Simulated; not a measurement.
**B₂GaH₂Si (SMILES [BH-]1=[Si]2[GaH][B]12) (charge −1, triplet): density, localisation and related maps**

Input

```
crystal:
  periodic: [false, false, false]
  atoms:
    - {symbol: B, position_ang: [-1.641387, -2.523749, 0.611835]}
    - {symbol: B, position_ang: [-1.579965, -1.512208, -0.530787]}
    - {symbol: Ga, position_ang: [-1.740836, 0.496146, -1.068550]}
    - {symbol: Si, position_ang: [-1.582898, -0.599413, 1.258649]}
    - {symbol: H, position_ang: [-1.654222, -3.488973, 1.326735]}
    - {symbol: H, position_ang: [-0.498355, 1.392239, -1.557578]}
basis:
  gaussian:
    orbitals: def2-TZVPD
total_charge: -1
magnetization:
  spin_polarized: true
  initial_magnetization: 2
hamiltonian:
  xc: {name: PBE0}
output:
  forces: true
  orbitals: {seedname: orbitals}
```

Command:

```sh
dft run input.yaml --threads 2 --pin off --max-ram 4350MiB --events-out events.jsonl --progress --plain --runs-dir runs
```

Geometry: PBE0-D3(BJ)/def2-SVPD.

All numbers below come from isolated molecule in a Gaussian basis; Kohn-Sham density functional theory, functional PBE0.

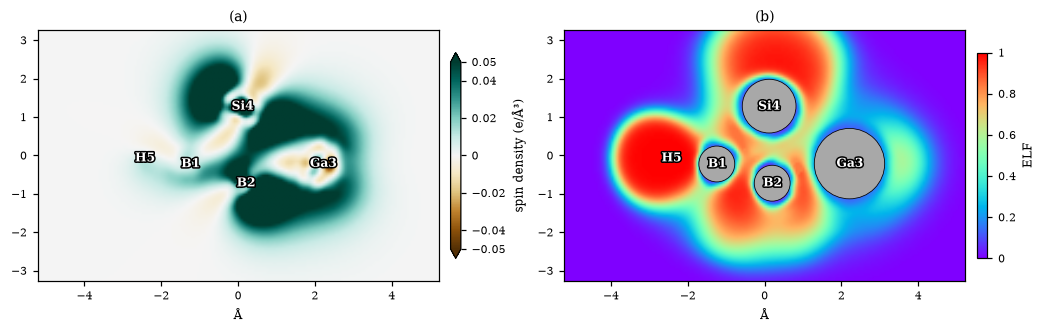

Figure 1. (a) spin density; (b) electron localisation function on the plane of atoms Si4, B1 and H5. Grey discs cover the atomic cores in the ELF map.

Read the bonding off the picture.

Answer. The plane passes through B, Ga, Si and H nuclei.
B–B (1.53 Å): the ELF peaks at about 0.85 between the atoms, as expected for a covalent bond.
Si–B (2.01 Å): the ELF peaks at about 0.70 between the atoms.
Ga–B (2.09 Å): the ELF peaks at about 0.90 in the valence shell of B, 0.8 Å from its nucleus, and is about 0.55 at the midpoint.
Ga–Si (2.58 Å): the ELF peaks at about 0.65 in the valence shell of Si, 1.1 Å from its nucleus, and is about 0.60 at the midpoint.
B–H (1.20 Å): the ELF climbs to about 1 towards the hydrogen, as it does in any bond to H (a covalent bond by its length).
The ELF also peaks beside Si4, away from the bonds: non-bonding electrons, paired or unpaired.
The unpaired spin (2 electrons) lies mostly on Ga3 (about 1.0), Si4 (about 0.4), B2 (about 0.3), B1 (about 0.2) and H6 (about 0.1), in electrons by Hirshfeld's partition.

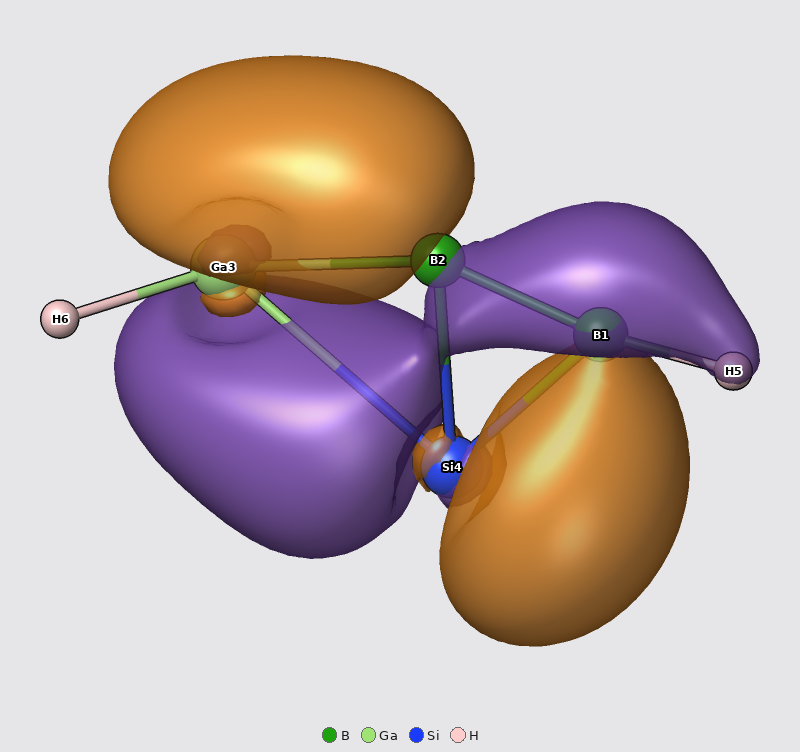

Figure 2. The HOMO−1 (α) at ±0.1 Å⁻³ᐟ² (orange and purple are the two phases), seen at a tilt.

Describe this orbital and give its energy.

Answer. By Hirshfeld shares it lies mainly on Si4 (about 35 %), Ga3 (about 30 %), B2 (about 20 %) and B1 (about 10 %). Its energy is −1.35 eV.

The run behind this (6 atoms in its input) took 8.4 s (wall time) on 2 threads of Intel Xeon 6975P-C (Granite Rapids). The host was shared, and the program was a development build.
